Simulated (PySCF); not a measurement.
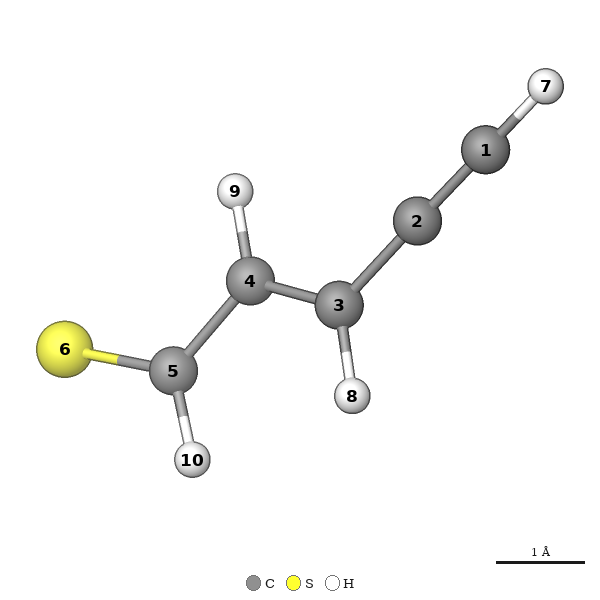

Atoms carry their numbers in the input. The geometry was computed by an optimisation with PBE0-D3(BJ)/def2-SVP. No frequency run is at hand to confirm it as a minimum.

Which atoms are bonded, and how long are the bonds?

| bond | length (Å) | order |
| --- | --- | --- |
| C1–C2 | 1.215 | triple |
| C1–H7 | 1.075 | single |
| C2–C3 | 1.413 | single |
| C3–C4 | 1.357 | double |
| C3–H8 | 1.098 | single |
| C4–C5 | 1.440 | single |
| C4–H9 | 1.094 | single |
| C5–S6 | 1.628 | double |
| C5–H10 | 1.103 | single |

The PBE0-D3(BJ)/def2-SVP geometry optimisation behind this (10 atoms in its input) needed 20 s (wall time) on one thread (processor not recorded).
